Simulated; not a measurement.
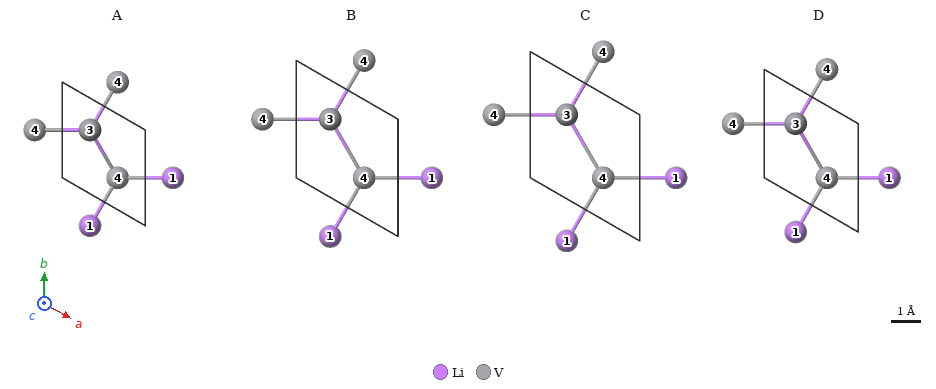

4 geometries from one relaxation of crystalline LiV (built on the wurtzite_186 type) (coarse preliminary run), in shuffled order. Style: ball-and-stick. Shown: the cell of the calculation, along the c axis.

Case: wurtzite type (P6_3mc, No. 186).

Computed with DFT PBE, scalar-relativistic, plane waves, PAW. (plane-wave cutoff 420 eV; k-point mesh 6 × 6 × 4; occupations gaussian; smearing width 0.1 eV; collinear spin; cell and atoms relaxed; force threshold 0.04 eV/Å; at most 70 steps)

> Put them in the order of the run, from the start to the converged end.

A, D, B, C. They are steps 0, 3, 5, 13, at +2.973 eV per cell of the calculation, +1.415 eV per cell of the calculation, +0.640 eV per cell of the calculation relative to the last. After 10 accepted moves (13 points after the start) the energy has fallen by 2.973 eV per cell of the calculation. Largest force component: 0.089 eV/Å at the start, 0.0077 eV/Å at the end. Pressure: 17.99 GPa at the start and 0.06 GPa at the end. At 3 points the geometry stayed and the basis and grid were re-selected for the new cell (energy shift of 0.251 eV per cell of the calculation at most each time). The largest moves relative to the cell, 0.31 Å, are those of Li and V atoms. Largest moves by element: Li 0.31 Å, V 0.31 Å. The drawn cell changes as follows: a = b 3.411 → 4.496 Å (+31.8 %), c 5.462 → 5.221 Å (−4.4 %); the volume changes by +66.1 %. Some distances before and after: Li–V 3.375 → 2.608 Å, Li–V 2.087 → 2.612 Å, Li–V 2.072 → 2.596 Å. New near contacts form: Li–V (3.38 → 2.61 Å). Bond angles that change, for instance: V–Li–V 108.1° → 90.0°, Li–V–Li 108.1° → 90.0°, V–Li–V 110.8° → 120.0°. The space group (tolerance 0.01 Å) goes from P6_3mc (No. 186) to P6_3/mmc (No. 194). Cost: 96 s on 1 thread of Intel(R) Xeon(R) Platinum 8375C CPU @ 2.90GHz (Ice Lake), with other jobs on the host, peak memory 0.44 GiB.
